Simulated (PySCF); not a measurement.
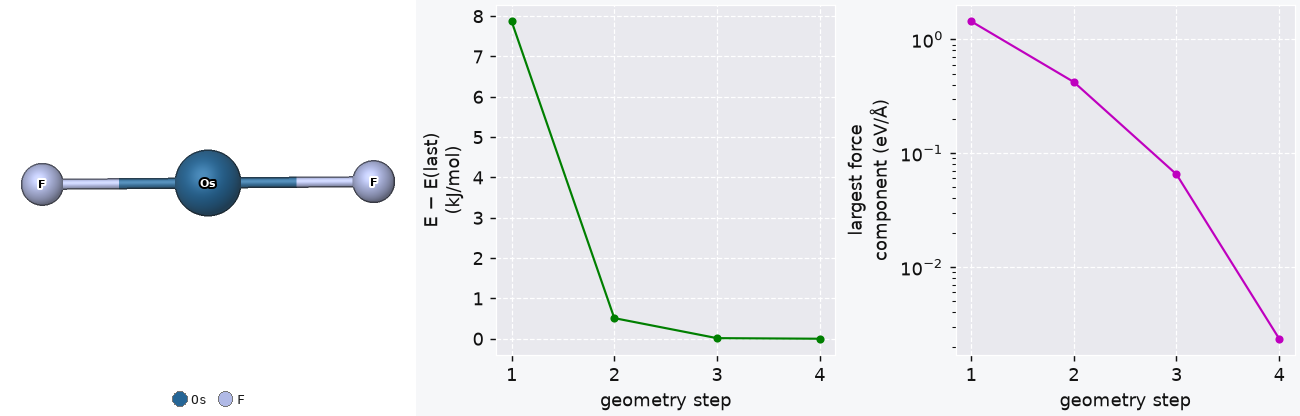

Beside the plot: the molecule at the start.

History of a geometry optimisation. OsF2 molecule, multiplicity 5; UKS-based PBE0, Os def2-TZVP with ECP60, F def2-TZVP; non-relativistic Hamiltonian with scalar-relativistic core potentials; density fitting (PySCF). The start has point group D∞h, which is kept. A held symmetry can leave a saddle point.

The optimisation met its thresholds at geometry 4, counting the start as the first. The energy fell by about 7.9 kJ/mol from the first step to the last. The largest force component goes from about 1.4 eV/Å at the start to 2.3 × 10⁻³ eV/Å at the end.

The PySCF run behind this (3 atoms in its input) needed 4.8 s of wall time on 4 threads (processor not recorded).
